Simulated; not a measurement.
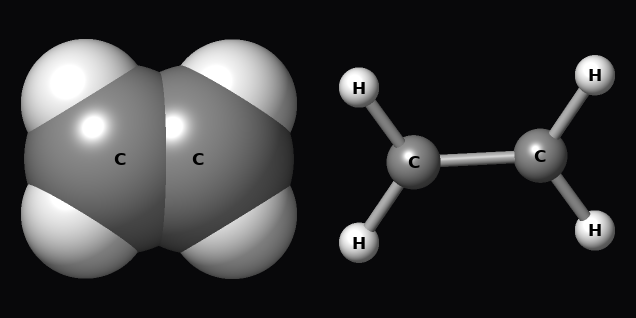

(Drawn from a calculation with the program.)

Both panels show the same species.

**Count the atoms of each element.**

C₂H₄, 6 atoms: 2 carbon and 4 hydrogen.

**How many sets of symmetry-equivalent atoms are there?**

2: 2 C, 4 H.

**Which point group does it belong to?**

D2h.

**Count the bonded pairs by element.**

4 C–H, 1 C–C. Sticks follow a distance rule.

Cost: the PBE0-D4/def2-TZVP relaxation behind this (6 atoms in its input) took 2.1 s of wall time on 2 threads of Arm Neoverse V2. The host was shared, and the program was a development build.
